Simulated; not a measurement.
```xyz
24

Sn    1.2675    0.3617   -0.8609
C     1.7369    2.3699   -1.5647
C     2.7718   -1.0797   -1.5000
C     0.8034    0.2661    1.2938
Sn   -1.2666   -0.3625    0.8615
C    -2.7720    1.0806    1.4939
C    -1.7378   -2.3686    1.5703
C    -0.8018   -0.2688   -1.2930
H     2.7115    2.7003   -1.1545
H     0.9506    3.0753   -1.2319
H     1.7881    2.3861   -2.6711
H     2.7873   -1.1504   -2.6055
H     2.5352   -2.0770   -1.0806
H     3.7746   -0.7702   -1.1452
H     1.3969   -0.4862    1.8516
H     0.8805    1.2409    1.8164
H    -2.4955    2.0907    1.1336
H    -3.7610    0.8091    1.0752
H    -2.8426    1.1012    2.5993
H    -1.7587   -2.3876    2.6777
H    -2.7266   -2.6880    1.1862
H    -0.9680   -3.0808    1.2142
H    -0.8777   -1.2443   -1.8146
H    -1.3961    0.4821   -1.8518
```

Geometry: PBE-D4/def2-SVP; core potentials replace the inner electrons of Sn.

Method: RKS PBE0-D4/def2-TZVP.

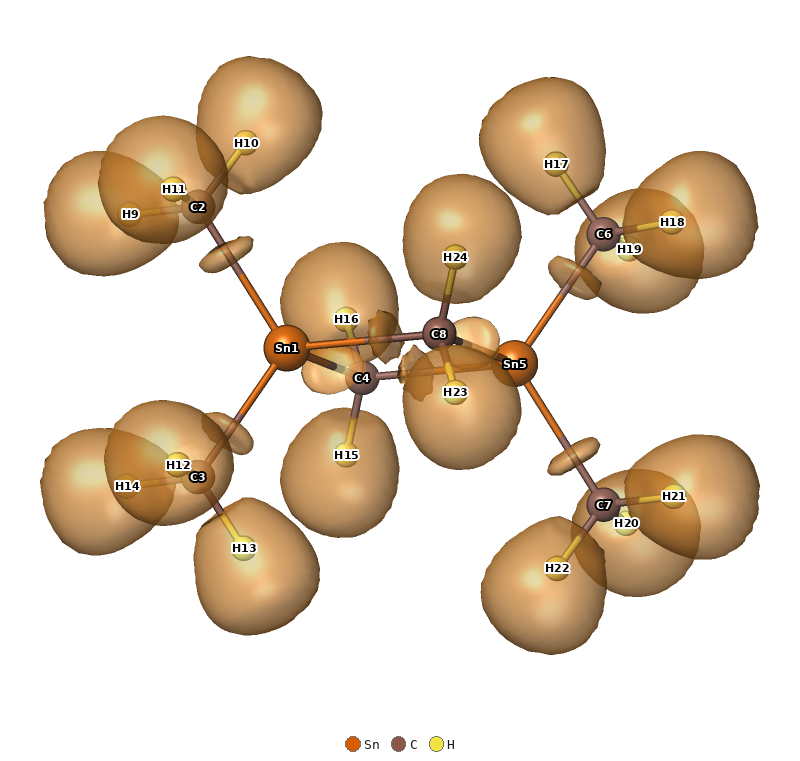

C6H16Sn2 (cyclo-(Me2SnCH2)2). Isosurface of the electron localisation function at 0.85 (orange), seen at a tilt. Core shells and regions of very low density are left out.

**Where are the electrons localised?**

The surface consists of 16 regions around hydrogen nuclei and eight lobes of the valence shell of C pointing towards Sn (polar bonds). Profiles from the grid: C–Sn (2.18 Å): the ELF peaks at about 0.90 in the valence shell of C, 0.7 Å from its nucleus, and drops to about 0.20 between the two atoms. C–H (1.11 Å): the ELF climbs to about 1 towards the hydrogen, as it does in any bond to H; a covalent bond by its length.

Cost: the PBE0-D4/def2-TZVP single point behind this (24 atoms in its input) needed 12 s on one NVIDIA H100 GPU, with 2 threads of AMD EPYC 7R13. Launch command: `dft run in.yaml --threads 2 --pin off --events-out ev --progress --plain --max-ram 32768MiB --backend cuda --devices 0, --max-vram 18GiB`. The host and GPU were shared, and the program was a development build.
